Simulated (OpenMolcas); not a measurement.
**Excited-state calculation of CuN3H11O (charge +2)**

CuN3H11O, charge +2, multiplicity 2, set up with CASPT2/ANO-RCC-VDZ, DKH2 (OpenMolcas 26.06).

The geometry comes from this level: GFN2-xTB.

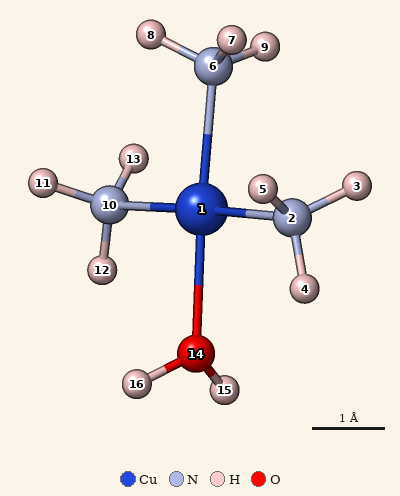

*The input geometry (ball-and-stick view, seen at a tilt; atoms are numbered from 1 in the order of the input). Sticks mark near contacts.*

Bond lengths as drawn: Cu–N 2.00 to 2.07 Å, Cu–O 2.01 Å, H–N 1.02 Å and H–O 0.97 Å.

Input
```
&GATEWAY
BasisSet
Cu.ANO-RCC-VDZ....
Cu1 0.019200 -0.109040 0.005410 angstrom
End of Basis
BasisSet
N.ANO-RCC-VDZ....
N2 2.077490 -0.167190 -0.002480 angstrom
N6 0.045640 1.885930 0.009750 angstrom
N10 -2.047660 -0.109930 0.020630 angstrom
End of Basis
BasisSet
H.ANO-RCC-VDZ....
H3 2.484850 0.348680 -0.779260 angstrom
H4 2.354730 -1.143060 -0.098040 angstrom
H5 2.478090 0.182180 0.865290 angstrom
H7 0.910620 2.252840 0.395650 angstrom
H8 -0.718370 2.269250 0.558710 angstrom
H9 -0.042380 2.231220 -0.941940 angstrom
H11 -2.397520 0.116420 0.949590 angstrom
H12 -2.435680 -1.014480 -0.238560 angstrom
H13 -2.423400 0.573880 -0.633080 angstrom
H15 -0.214510 -2.581620 -0.826180 angstrom
H16 -0.185180 -2.613210 0.749140 angstrom
End of Basis
BasisSet
O.ANO-RCC-VDZ....
O14 0.094080 -2.121870 -0.034630 angstrom
End of Basis
RICD
&SEWARD
Relativistic=R02E00
&RASSCF
FileOrb=$CurrDir/step2.RasOrb
Spin=2
Nactel=8 0 0
Inactive=29
Ras2=5
CIRoot=5 5 1
OrbListing=Nothing
OrbAppear=Compact
&CASPT2
Multistate=all
```

Hardware: 1 thread of Arm Neoverse V2, 24 GiB of memory available, shared host.

Command:
```bash
export MOLCAS_MEM=1860
pymolcas step10.inp > step10.log
```

Output
```
--- Start Module: gateway ---

                                              &GATEWAY

                       available to each process: 1.9 GB of memory, 1 thread

++    Symmetry information:
      ---------------------

                    Character Table for C1

                             E
                    a        1  x, y, xy, Rz, z, xz, Ry, yz, Rx, I
--

++    Basis set information:
      ----------------------

      Basis set label: CU.ANO-RCC...5S4P2D.

      Electronic valence basis set:
      ------------------
      Associated Effective Charge  29.000000 au
      Associated Actual Charge     29.000000 au
      Nuclear Model: Point charge

      Shell  nPrim  nBasis  Cartesian Spherical Contaminant
         s      21       5        X
         p      15       4        X
         d      10       2                 X

      Basis set label: N.ANO-RCC...3S2P.

      Electronic valence basis set:
      ------------------
      Associated Effective Charge   7.000000 au
      Associated Actual Charge      7.000000 au
      Nuclear Model: Point charge

      Shell  nPrim  nBasis  Cartesian Spherical Contaminant
         s      14       3        X
         p       9       2        X

      Basis set label: H.ANO-RCC...2S.

      Electronic valence basis set:
      ------------------
      Associated Effective Charge   1.000000 au
      Associated Actual Charge      1.000000 au
      Nuclear Model: Point charge

      Shell  nPrim  nBasis  Cartesian Spherical Contaminant
         s       8       2        X

      Basis set label: O.ANO-RCC...3S2P.

      Electronic valence basis set:
      ------------------
      Associated Effective Charge   8.000000 au
      Associated Actual Charge      8.000000 au
      Nuclear Model: Point charge

      Shell  nPrim  nBasis  Cartesian Spherical Contaminant
         s      14       3        X
         p       9       2        X
--

++    Molecular structure info:
      -------------------------

                    ************************************************
                    **** Cartesian Coordinates / bohr, angstrom ****
                    ************************************************

     Center  Label                x              y              z                     x              y              z
        1      CU1              0.036283      -0.206056       0.010223              0.019200      -0.109040       0.005410
        2      N2               3.925887      -0.315943      -0.004687              2.077490      -0.167190      -0.002480
        3      N6               0.086247       3.563891       0.018425              0.045640       1.885930       0.009750
        4      N10             -3.869517      -0.207738       0.038985             -2.047660      -0.109930       0.020630
        5      H3               4.695686       0.658910      -1.472588              2.484850       0.348680      -0.779260
        6      H4               4.449795      -2.160070      -0.185269              2.354730      -1.143060      -0.098040
        7      H5               4.682911       0.344270       1.635161              2.478090       0.182180       0.865290
        8      H7               1.720822       4.257251       0.747670              0.910620       2.252840       0.395650
        9      H8              -1.357523       4.288261       1.055809             -0.718370       2.269250       0.558710
       10      H9              -0.080087       4.216395      -1.780009             -0.042380       2.231220      -0.941940
       11      H11             -4.530656       0.220002       1.794465             -2.397520       0.116420       0.949590
       12      H12             -4.602768      -1.917089      -0.450813             -2.435680      -1.014480      -0.238560
       13      H13             -4.579562       1.084476      -1.196348             -2.423400       0.573880      -0.633080
       14      H15             -0.405365      -4.878555      -1.561254             -0.214510      -2.581620      -0.826180
       15      H16             -0.349939      -4.938251       1.415669             -0.185180      -2.613210       0.749140
       16      O14              0.177785      -4.009753      -0.065441              0.094080      -2.121870      -0.034630

                    *************************************************
                    **** InterNuclear Distances / bohr, angstrom ****
                    *************************************************

     Atom centers         bohr        angstrom
   16 O14      14 H15     1.825469        0.965997
   16 O14      15 H16     1.826004        0.966280
    8 H7        3 N6      1.919475        1.015742
    9 H8        3 N6      1.919726        1.015875
   10 H9        3 N6      1.920362        1.016212
    5 H3        2 N2      1.922931        1.017571
    7 H5        2 N2      1.923036        1.017627
   12 H12       4 N10     1.923394        1.017816
   13 H13       4 N10     1.923546        1.017897
   11 H11       4 N10     1.924000        1.018137
    6 H4        2 N2      1.925589        1.018978
   15 H16      14 H15     2.978038        1.575910
   13 H13      12 H12     3.092856        1.636669
    9 H8        8 H7      3.093884        1.637213
   12 H12      11 H11     3.100586        1.640759
   10 H9        8 H7      3.103885        1.642505
    7 H5        6 H4      3.104840        1.643010
    6 H4        5 H3      3.108746        1.645078
   10 H9        9 H8      3.111088        1.646317
   13 H13      11 H11     3.113626        1.647660
    7 H5        5 H3      3.123662        1.652971
    3 N6        1 CU1     3.770287        1.995150
   16 O14       1 CU1     3.807081        2.014620
    2 N2        1 CU1     3.891185        2.059126
    4 N10       1 CU1     3.905906        2.066916
   16 O14       6 H4      4.656796        2.464270
   10 H9        1 CU1     4.772477        2.525486
    9 H8        1 CU1     4.820252        2.550767
    8 H7        1 CU1     4.827277        2.554485
    6 H4        1 CU1     4.830681        2.556286
   11 H11       1 CU1     4.921583        2.604389
   13 H13       1 CU1     4.942399        2.615405
   14 H15       1 CU1     4.949428        2.619125
   15 H16       1 CU1     4.951578        2.620262
    7 H5        1 CU1     4.953225        2.621134
    5 H3        1 CU1     4.965575        2.627669
   12 H12       1 CU1     4.965983        2.627885
    8 H7        7 H5      4.987286        2.639158
   13 H13       9 H8      5.071291        2.683611
    8 H7        2 N2      5.132490        2.715997
    8 H7        5 H3      5.169857        2.735770
   11 H11       9 H8      5.212017        2.758081
   16 O14      12 H12     5.232728        2.769041
    9 H8        4 N10     5.249576        2.777956
   14 H15      12 H12     5.255621        2.781155
   16 O14       2 N2      5.262717        2.784910
   13 H13       3 N6      5.421526        2.868948
    3 N6        2 N2      5.458616        2.888575
    4 N10       3 N6      5.465681        2.892314
   13 H13      10 H9      5.513153        2.917435
   15 H16      12 H12     5.540553        2.931934
   16 O14       4 N10     5.553997        2.939049
    5 H3        3 N6      5.648802        2.989217
--

            Nuclear Potential Energy            422.81084457 au

--- Stop Module: gateway /rc=_RC_ALL_IS_WELL_ ---
--- Module gateway spent 1 second ---

--- Start Module: seward ---

                                              &SEWARD

                       available to each process: 1.9 GB of memory, 1 thread

               SEWARD will generate:
                  Multipole Moment integrals up to order  2
                  Kinetic Energy integrals
                  Nuclear Attraction integrals (point charge)
                  One-Electron Hamiltonian integrals
                  Velocity integrals
                  Relativistic Douglas-Kroll-Hess integrals:
                    - Parametrization         : EXP
                    - DKH order of Hamiltonian: 2
                    - DKH order of Properties : 0
                         - multipole moment operators
                         - electric potential operators
                         - contact operators
                  Orbital angular momentum around (  0.0512  -0.2526   0.0026 )
                  Velocity quadrupole around (  0.0512  -0.2526   0.0026 )
                  Atomic mean-field integrals
                  RI decomposed two-electron repulsion integrals stored Cholesky style
                   - acCD auxiliary basis
                   - CD Threshold:   1.00E-04

                   Integrals are discarded if absolute value <: 1.00E-14
                   Integral cutoff threshold is set to       <: 1.00E-16

            Nuclear Potential Energy            422.81084457 au

      Basis set specifications :
      Symmetry species         a
      Basis functions           85

--- Stop Module: seward /rc=_RC_ALL_IS_WELL_ ---
--- Module seward spent 2 seconds ---

--- Start Module: rasscf ---

                                              &RASSCF

                       available to each process: 1.9 GB of memory, 1 thread

 ******************** ERROR *********************
 ###############################################################################
 ###    ERROR: No such wave function.                                        ###
 ###############################################################################
 The following combined specifications are wrong.
 Nr of active electrons NACTEL=   8
 Nr of active orbitals     NAC=   5
 Spin degeneracy         ISPIN=   2
 There can be no such wave function.
 ************************************************
--- Stop Module: rasscf /rc=_RC_INPUT_ERROR_ ---

.####################.
.# User input error #.
.####################.

    Timing: Wall=3.92 User=3.38 System=0.48
```

Outcome

```tsv
quantity	value
outcome	refused by the program
basis functions	85
```

What went wrong

Some settings of this run were drawn to be unusual or wrong (dnel set to -1 (from default)). The program refused the input.

The OpenMolcas run behind this (16 atoms in its input) lasted 4.2 s of wall time on one thread of Arm Neoverse V2. The machine was shared, so the time is rough.
